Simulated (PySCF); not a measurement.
## Electronic structure of C₅H₆GeN₂ (SMILES N#Cc1cc[nH][c]1[GeH3]) in real space

```xyz
14

N     0.6516    3.2345   -0.2794
C     0.1464    2.2072   -0.1926
C    -0.4595    0.9492   -0.0873
C    -1.8465    0.6653   -0.0713
C    -1.9665   -0.6905    0.0426
N    -0.7219   -1.2297    0.0955
C     0.2237   -0.2567    0.0180
Ge    2.1257   -0.5990    0.0707
H    -2.6396    1.3831   -0.1391
H    -2.8465   -1.3020    0.0870
H    -0.5143   -2.2129    0.1760
H     2.3443   -1.9943   -0.4264
H     2.6454   -0.5232    1.4684
H     2.8568    0.3684   -0.7843
```

Geometry: GFN2-xTB.

Theory: PySCF, PBE0/pcSseg-1, SCF density, gas phase, non-relativistic.

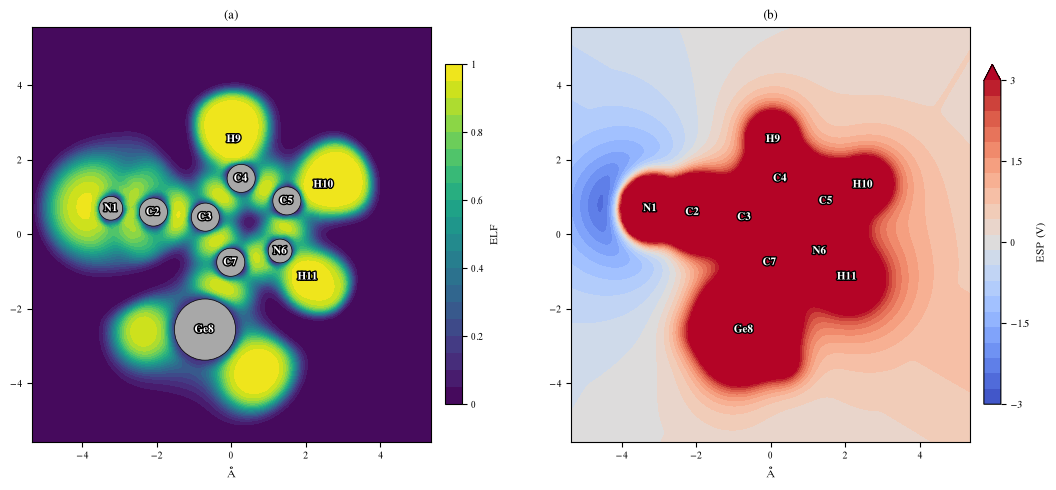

Figure 1. (a) electron localisation function; (b) molecular electrostatic potential on the plane of atoms C4, C5 and N6. Grey discs cover the atomic cores in the ELF map.

Question: What do the fields say about this system?

Answer: The section cuts through N, C, Ge and H sites. C–N (1.15 Å): the ELF peaks at about 0.85 between the atoms; a multiple bond. C–C (1.37 Å): the ELF peaks at about 0.95 between the atoms (a covalent bond). C–Ge (1.93 Å): the ELF peaks at about 0.95 in the valence shell of C, 0.7 Å from its nucleus, and is about 0.70 at the midpoint. N–H (1.01 Å): the ELF climbs to about 1 towards the hydrogen, as it does in any bond to H (a covalent bond by its length). C–C (1.42 Å): the ELF peaks at about 0.95 between the atoms, as expected for a covalent bond. The ELF also peaks beside N1, away from the bonds: lone-pair regions. Outside the dense part of the molecule the potential is most negative (−2.5 V) near N1.

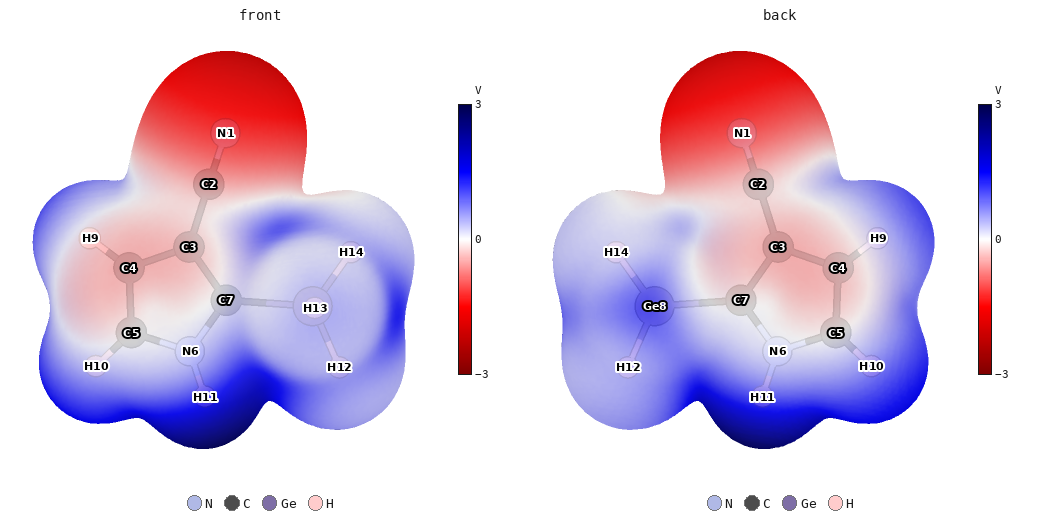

Figure 2. The electrostatic potential painted on the density surface at 0.002 e/bohr³, seen from the front and from behind; red is negative and blue positive.

Question: Describe the electrostatic potential map.

Answer: The most negative region (about −2.1 V, or −48 kcal/mol for a unit charge) lies over N1, the most positive (about +2.8 V, or +65 kcal/mol for a unit charge) over H11. N1 is the likeliest acceptor of a hydrogen bond.

Question: What dipole moment does the calculation give?

Answer: Its dipole moment is 6.08 D.

Run time: the PBE0/pcSseg-1 NMR shielding run behind this (14 atoms in its input) took 38 s of wall time on one thread of Arm Neoverse V1, with a peak memory of 0.99 GiB. The host was shared with other jobs, which can slow a run.
